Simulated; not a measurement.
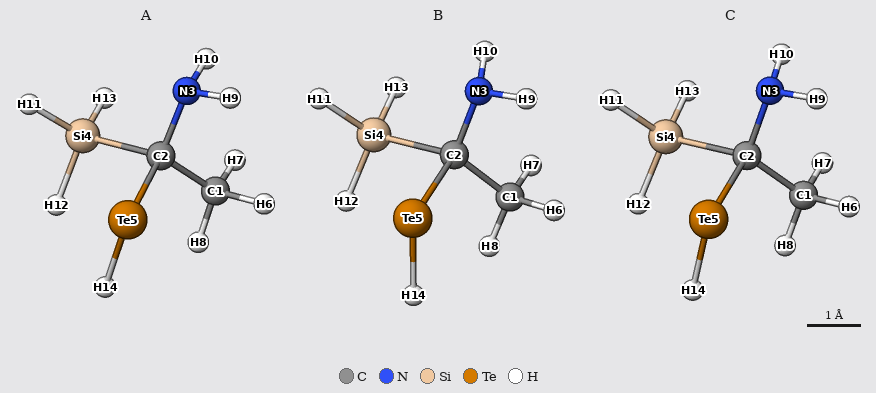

3 geometries from one relaxation of C$_{2}$H$_{9}$NSiTe, in shuffled order. The picture is a ball-and-stick view, seen at a tilt.

The run was meant to prepare an end point of a later path (torsion) calculation, from a guessed geometry; whether the relaxed structure still is that end point isn't judged here.

These are results of RKS BLYP-D4/def2-SVP, not measurements. (no spin polarisation; force threshold 0.015 eV/Å; at most 40 steps)

**Order the frames from highest to lowest energy.**

A, C, B. They are steps 0, 2, 8, at +60.4 kJ/mol, +2.22 kJ/mol relative to the last. The atom that moves furthest after the best rigid fit is H14 (0.47 Å). Largest moves by element: H 0.47 Å, Te 0.14 Å, C 0.13 Å, Si 0.08 Å, N 0.05 Å. Some distances before and after: C2–Te5 2.166 → 2.291 Å, Si4–H13 1.420 → 1.512 Å, Si4–H11 1.403 → 1.494 Å, C1–H6 1.181 → 1.110 Å. Bond angles that change, for instance: H11–Si4–H13 114.8° → 108.5°, N3–C2–Te5 108.2° → 102.8°, C2–C1–H7 114.4° → 109.3°. After 7 accepted moves (8 points after the start) the energy has fallen by 60.4 kJ/mol. The largest force component goes from 2.5 to 0.012 eV/Å. The line search rejected the trial step at point 3 of the run, counted from 0. Cost: 58 s on 2 threads of Arm Neoverse N1, on a shared host, peak memory 0.18 GiB.
